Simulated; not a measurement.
# The network of 39B₂O₃–34SiO₂–13K₂O–13Al₂O₃ (mol %) glass

A 39B₂O₃–34SiO₂–13K₂O–13Al₂O₃ (mol %) glass at 2.35 g/cm³. The cell comes from a melt at 3000 K, run with Guillot and Sator's pair potential (2007) with the boron terms of Wang and co-workers (2018) and cooled to 300 K at 50 K/ps; the structure is a snapshot at 300 K.

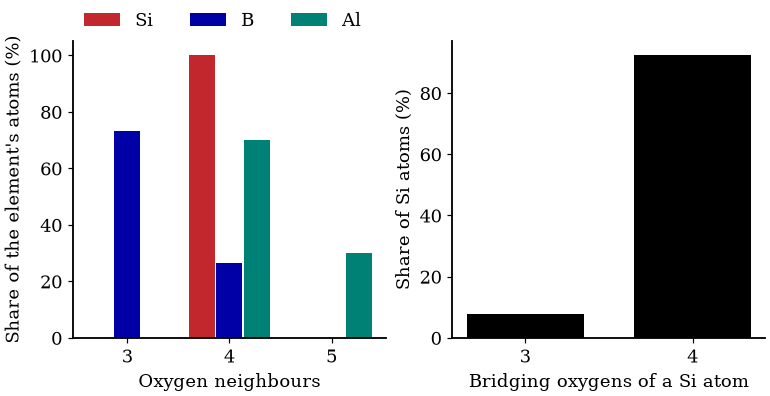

All 13 Si atoms have four oxygen neighbours. Of the 30 B atoms 22 have three oxygen neighbours and 8 have four. Of the 10 Al atoms 7 have four oxygen neighbours and 3 have five. Bonds to K aren't counted here. An oxygen bridges where it is bound to two or more Si, B or Al atoms: 89 of the 91 oxygens do, 2 hang on one such atom. On average a Si atom has 3.92 bridging oxygens. Of the 111 pairs of neighbouring units (each a Si or B or Al atom with its oxygens), 106 share a corner and 5 an edge.

Unless a measurement is named, the values are calculated.

Cost of the run (SCF and DOS, PBE, K10Al10Si13B30O91, 154 atoms, k-mesh 1×1×1, cutoff 420 eV): 2 min of wall time on 4 threads of Arm Neoverse N1, shared host.
